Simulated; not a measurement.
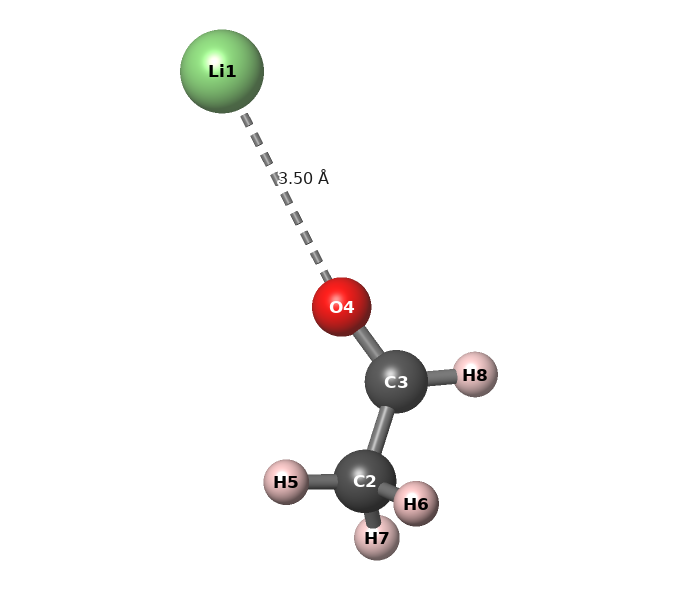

Two molecules or ions; the broken line marks their closest contact (measured against van der Waals radii). State: charge +1, singlet. Geometry: a pair of rigid molecules at a changed separation. Program: an electronic-structure code.

### Which two species are they?

Li and C2H4O (`CC=O.[Li+]`).

Give the counterpoise-corrected interaction energy (kcal/mol, monomers kept as in the pair) with RHF-CCSD(T) (frozen core)/def2-TZVPPD; ωB97M-V/def2-TZVPPD.

```json
{"level": "RHF-CCSD(T) (frozen core)/def2-TZVPPD", "interaction energy (kcal/mol)": "−14.2"}
{"level": "ωB97M-V/def2-TZVPPD", "interaction energy (kcal/mol)": "−14.8"}
```

Wall-clock times: wB97M-V/def2-TZVPPD (3 runs), 2.8 to 6 s each; CCSD(T)/def2-TZVPPD (3 runs), 8 to 36 s each. They ran on 2 threads (processor not recorded). Each time covers all that its run computed. The program was a development build.
